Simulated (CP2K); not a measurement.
# singlet O2F+ at 6 levels

Wanted: a comparison of 6 runs (HF/3-21G, B3LYP/6-31G*, AM1, GFN2-xTB, PM3, PM6) of singlet O2F+. 

The calculation is run with CP2K 2026.2.

6 further runs of the same task are left out: 6 that didn't finish.

### 1 The molecule

The species is O2F+ (3 atoms), meant as a singlet with charge +1. As SMILES of the parent species, `[O]OF`. The coordinates come from a PBE0-D4/def2-TZVP relaxation. That shape belongs to the parent species and isn't relaxed for this state.

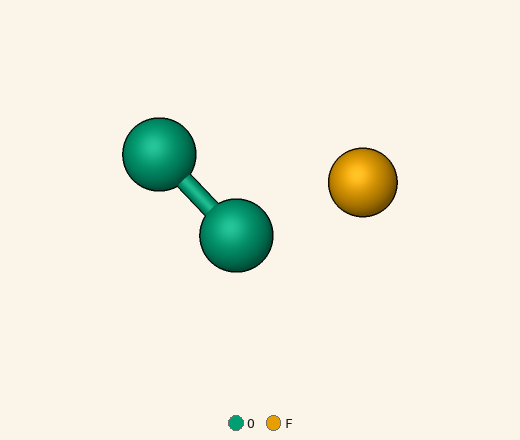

Viewed from a chosen angle; oxygen teal, fluorine amber.

### 2 A single-point energy at HF/3-21G (run 1)

Input file mol.inp:

```
&global
   project mol
   run_type ENERGY
   print_level MEDIUM
&end

&force_eval
   method QUICKSTEP
   &dft
      basis_set_file_name ./3_21g.basis
      potential_file_name POTENTIAL
      charge 1
      multiplicity 1
      # Quickstep
      &qs
         method GAPW
         eps_default 1.0E-10
      &end
      # real-space grids
      &mgrid
         cutoff 280
         rel_cutoff 50
         ngrids 4
      &end
      # cluster boundary conditions
      &poisson
         periodic NONE
         poisson_solver MULTIPOLE
      &end
      # self-consistent field
      &scf
         scf_guess ATOMIC
         eps_scf 1.0E-07
         max_scf 80
         added_mos 10
         &diagonalization
            algorithm STANDARD
         &end
         &mixing
            method DIRECT_P_MIXING
            alpha 0.4
         &end
      &end
      &xc
         &xc_functional NONE
         &end
         # exact exchange
         &hf
            fraction 1
            &screening
               eps_schwarz 1.0E-10
               screen_on_initial_p F
            &end
            &interaction_potential
               potential_type COULOMB
            &end
            &memory
               max_memory 1050
            &end
         &end
      &end
      &print
         &moments
            periodic F
            reference COM
            max_moment 1
         &end
         &mo ON
            energies T
            occupation_numbers T
            ndigits 6
            &each
               qs_scf 0
            &end
            add_last NUMERIC
         &end
         &lowdin ON
         &end
         &hirshfeld OFF
         &end
      &end
   &end
   # structure
   &subsys
      &cell
         abc [angstrom] 9 7.8 8.1
         periodic NONE
      &end
      &coord
         O      5.500025     3.503345     4.596200
         O      4.699895     4.296655     4.241890
         F      3.499975     3.596355     3.503800
      &end
      &kind O
         basis_set 3-21G
         potential ALL
         lebedev_grid 194
         radial_grid 100
      &end
      &kind F
         basis_set 3-21G
         potential ALL
         lebedev_grid 194
         radial_grid 100
      &end
   &end
&end
```

The run is started by

```console
OMP_NUM_THREADS=1 cp2k.psmp mol.inp > mol.out
```

What it wrote:

```text
CP2K| version string:                                       CP2K version 2026.2
[...]
 GLOBAL| Method name                                                        CP2K
[...]
 GLOBAL| Run type                                                         ENERGY
[...]
 DFT| Spin restricted Kohn-Sham (RKS) calculation                            RKS
 DFT| Multiplicity                                                             1
[...]
 DFT| Charge                                                                   1
[...]
 QS| Method:                                                                GAPW
[...]
 QS| Density cutoff [a.u.]:                                                140.0
[...]
 QS| Relative density cutoff [a.u.]:                                        25.0
[...]
                             - Atoms:                                          3
[...]
                             - Spherical basis functions:                     27
[...]
 Number of electrons:                                                         24
[...]
     1 P_Mix/Diag. 0.40E+00    0.2     0.34836744      -241.3536748308 -2.41E+02
[...]
    33 DIIS/Diag.  0.27E-06    0.1     0.00000001      -247.0316476412 -6.82E-13
  *** SCF run converged in    33 steps ***
[...]
  Overlap energy of the core charge distribution:               0.00000000528821
  Self energy of the core charge distribution:               -250.38363014053527
  Core Hamiltonian energy:                                    -18.47819738651924
  Hartree energy:                                              41.16047046275046
  Exchange-correlation energy:                                  0.00000000000000
  Hartree-Fock Exchange energy:                               -25.61148756065228
[...]
                     Mulliken Population Analysis
 #  Atom  Element  Kind  Atomic population                           Net charge
       1     O        1          7.556855                              0.443145
       2     O        1          7.683411                              0.316589
       3     F        2          8.759735                              0.240265
 # Total charge                             24.000000                  1.000000
[...]
  Dipole moment [Debye]
    X=  0.1073042E+01 Y= -0.1491762E+00 Z=  0.5746680E+00  Total=      1.2263424
 ENERGY| Total FORCE_EVAL ( QS ) energy [hartree]           -247.031647641177273
[...]
```

Wall time 4.2 s (1 thread of Arm Neoverse V2, shared host); peak memory 0.34 GiB.

### 3 The energy at B3LYP/6-31G(d) (spherical functions) (run 2)

Input file molecule.xyz:

```xyz
3

O      0.933400    -0.295440     0.482240
O      0.133270     0.497870     0.127930
F     -1.066650    -0.202430    -0.610160
```

Input file job.inp:

```
&FORCE_EVAL
  METHOD QUICKSTEP
  &DFT
    BASIS_SET_FILE_NAME ./6_31gs.basis
    POTENTIAL_FILE_NAME POTENTIAL
    CHARGE 1
    MULTIPLICITY 1
    &QS
      METHOD GAPW
      EPS_DEFAULT 1.0E-10
    &END
    &MGRID
      CUTOFF 280
      REL_CUTOFF 50
      NGRIDS 4
    &END
    &POISSON
      PERIODIC NONE
      POISSON_SOLVER MULTIPOLE
    &END
    &SCF
      SCF_GUESS ATOMIC
      EPS_SCF 1.0E-07
      MAX_SCF 40
      &OT ON
        MINIMIZER CG
        PRECONDITIONER FULL_SINGLE_INVERSE
      &END
      &OUTER_SCF
        EPS_SCF 1.0E-07
        MAX_SCF 10
      &END
    &END
    &XC
      &XC_FUNCTIONAL
        &HYB_GGA_XC_B3LYP
        &END
      &END
      &HF
        FRACTION 0.2
        &SCREENING
          EPS_SCHWARZ 1.0E-10
          SCREEN_ON_INITIAL_P F
        &END
        &INTERACTION_POTENTIAL
          POTENTIAL_TYPE COULOMB
        &END
        &MEMORY
          MAX_MEMORY 1050
        &END
      &END
    &END
    &PRINT
      &MOMENTS
        PERIODIC F
        REFERENCE COM
        MAX_MOMENT 1
      &END
      &MO_CUBES
        NLUMO 3
        NHOMO -1
        WRITE_CUBE F
      &END
      &LOWDIN ON
      &END
      &HIRSHFELD OFF
      &END
    &END
  &END
  &SUBSYS
    &CELL
      ABC [angstrom] 9 7.8 8.1
      PERIODIC NONE
    &END
    &TOPOLOGY
      COORD_FILE_NAME molecule.xyz
      COORD_FILE_FORMAT XYZ
      &CENTER_COORDINATES
      &END
    &END
    &KIND O
      BASIS_SET 6-31Gs
      POTENTIAL ALL
      LEBEDEV_GRID 194
      RADIAL_GRID 100
    &END
    &KIND F
      BASIS_SET 6-31Gs
      POTENTIAL ALL
      LEBEDEV_GRID 194
      RADIAL_GRID 100
    &END
  &END
&END
&GLOBAL
  PROJECT_NAME job
  RUN_TYPE ENERGY
  PRINT_LEVEL MEDIUM
&END
```

The run is started by

```console
OMP_NUM_THREADS=1 cp2k.psmp -i job.inp > job.out 2>&1
```

What it wrote:

```text
CP2K| version string:                                       CP2K version 2026.2
[...]
 GLOBAL| Method name                                                        CP2K
[...]
 GLOBAL| Run type                                                         ENERGY
[...]
 DFT| Spin restricted Kohn-Sham (RKS) calculation                            RKS
 DFT| Multiplicity                                                             1
[...]
 DFT| Charge                                                                   1
[...]
 FUNCTIONAL| HYB_GGA_XC_B3LYP:
[...]
 QS| Method:                                                                GAPW
[...]
 QS| Density cutoff [a.u.]:                                                140.0
[...]
 QS| Relative density cutoff [a.u.]:                                        25.0
[...]
                             - Atoms:                                          3
[...]
                             - Spherical basis functions:                     42
[...]
 Number of electrons:                                                         24
[...]
     1 OT CG       0.80E-01    1.0     1.05603701      -212.3183630158 -2.12E+02
[...]
    29 OT CG       0.34E-02    0.5     0.00000008      -249.5817256143  1.42E-13
  *** SCF run converged in    29 steps ***
[...]
  Overlap energy of the core charge distribution:               0.00000000528821
  Self energy of the core charge distribution:               -250.38363014053527
  Core Hamiltonian energy:                                    -19.02393312336408
  Hartree energy:                                              39.56118170738444
  Exchange-correlation energy:                                 -8.14872618350249
  Hartree-Fock Exchange energy:                                -5.12362209629634
[...]
                     Mulliken Population Analysis
 #  Atom  Element  Kind  Atomic population                           Net charge
       1     O        1          7.575906                              0.424094
       2     O        1          7.501235                              0.498765
       3     F        2          8.922859                              0.077141
 # Total charge                             24.000000                  1.000000
[...]
  Dipole moment [Debye]
    X=  0.1716858E+01 Y=  0.4050875E+00 Z=  0.9917860E+00  Total=      2.0236937
[...]
 HOMO - LUMO gap [eV] :    3.966684
 ENERGY| Total FORCE_EVAL ( QS ) energy [hartree]           -249.581725614338836
[...]
```

Run time: 2.3 min. Hardware: 1 thread of Arm Neoverse V2, shared host; peak memory 0.38 GiB.

Runs 3 to 5 aren't shown in full; the table further down has their settings and results.

### 4 A single-point energy at PM6 (run 6)

Input file calc.inp:

```
&FORCE_EVAL
    METHOD QUICKSTEP
    &DFT
        CHARGE 1
        &QS
            METHOD PM6
            EPS_DEFAULT 1.0E-10
            &SE
                &COULOMB
                    CUTOFF [angstrom] 50
                    RC_RANGE [angstrom] 0
                &END COULOMB
                &EXCHANGE
                    CUTOFF [angstrom] 50
                    RC_RANGE [angstrom] 0
                &END EXCHANGE
            &END SE
        &END QS
        # isolated system
        &POISSON
            PERIODIC NONE
            POISSON_SOLVER ANALYTIC
        &END POISSON
        # self-consistent field
        &SCF
            SCF_GUESS ATOMIC
            EPS_SCF 1.0E-07
            MAX_SCF 100
            ADDED_MOS 2
            &DIAGONALIZATION
                ALGORITHM STANDARD
            &END DIAGONALIZATION
            &MIXING
                METHOD DIRECT_P_MIXING
                ALPHA 0.4
            &END MIXING
        &END SCF
        &PRINT
            &MOMENTS
                PERIODIC F
                REFERENCE COM
                MAX_MOMENT 1
            &END MOMENTS
            &MO ON
                ENERGIES T
                OCCUPATION_NUMBERS T
                NDIGITS 6
                &EACH
                    QS_SCF 0
                &END EACH
                ADD_LAST NUMERIC
            &END MO
            &HIRSHFELD OFF
            &END HIRSHFELD
        &END PRINT
    &END DFT
    # structure
    &SUBSYS
        &CELL
            ABC 12 10.8 11.1
            PERIODIC NONE
        &END CELL
        &COORD
            O      7.000025     5.003345     6.096200
            O      6.199895     5.796655     5.741890
            F      4.999975     5.096355     5.003800
        &END COORD
    &END SUBSYS
&END FORCE_EVAL

&GLOBAL
    PROJECT calc
    RUN_TYPE ENERGY
    PRINT_LEVEL MEDIUM
&END GLOBAL
```

The run is started by

```console
OMP_NUM_THREADS=1 cp2k.psmp -i calc.inp -o calc.out
```

What it wrote:

```text
CP2K| version string:                                       CP2K version 2026.2
[...]
 GLOBAL| Method name                                                        CP2K
[...]
 GLOBAL| Run type                                                         ENERGY
[...]
                             - Atoms:                                          3
[...]
                             - Spherical basis functions:                     12
[...]
 Number of electrons:                                                         18
[...]
     1 P_Mix/Diag. 0.40E+00    0.0     0.86039603       -35.3570788585 -3.54E+01
[...]
    23 DIIS/Diag.  0.64E-07    0.0     0.00000009       -38.1206694201 -6.39E-14
  *** SCF run converged in    23 steps ***
  Core-core repulsion energy [eV]:                            853.80823404426280
  Core Hamiltonian energy [eV]:                             -1664.01154204562704
  Two-electron integral energy [eV]:                         -454.22572091537882
  Electronic energy [eV]:                                   -1891.12440250331633
  Total energy [eV]:                                        -1037.31616845905364
  Atomic reference energy [eV]:                              1048.39661282371208
  Heat of formation [kcal/mol]:                               255.52113751479456
[...]
 SE_DIPOLE| Moment [Debye]         -2.04601398      -0.94477469      -1.23126227
 SE_DIPOLE| Derivative [a.u.]       0.00000000       0.00000000       0.00000000
 ENERGY| Total FORCE_EVAL ( QS ) energy [hartree]            -38.120669420093577
[...]
```

Run time: 0.22 s. Hardware: 1 thread of Arm Neoverse V2, shared host.

### 5 All runs side by side

```
run                               level  iteration cap  solver  energy (Eh)  HOMO energy (eV)  LUMO energy (eV)  HOMO–LUMO gap (eV)  wall time
  1                            HF/3-21G             80    DIAG  -247.031648            -25.14            -10.86               14.29      4.2 s
  2  B3LYP/6-31G* (spherical functions)             40      OT  -249.581726            -20.50            -16.54                3.97    2.3 min
  3                                 AM1             50      OT   -40.692284                 –                 –                   –      0.5 s
  4                            GFN2-xTB            150    DIAG   -11.976935            -23.69            -22.06                1.63      0.2 s
  5                                 PM3             80    DIAG   -37.094894            -22.00            -11.52               10.48     0.22 s
  6                                 PM6            100    DIAG   -38.120669            -18.98            -10.81                8.16     0.22 s
```

### 6 What came out

| quantity | value |
| --- | --- |
| run 6: total energy | -38.12067 Eh |
| run 6: HOMO energy | -18.98 eV |
| run 6: LUMO energy | -10.81 eV |
| run 6: HOMO–LUMO gap | 8.16 eV |
| run 6: heat of formation | 255.5 kcal/mol |

**Reading.** Over runs 1, 2, 4, 5, 6 the HOMO–LUMO gap runs from 1.63 eV (GFN2-xTB) to 14.29 eV (HF/3-21G). The two ends differ in method and basis and Hamiltonian. Force-field and semi-empirical energies have zeros of their own, so their totals don't compare. All runs together took 2.4 min, the longest 2.3 min.
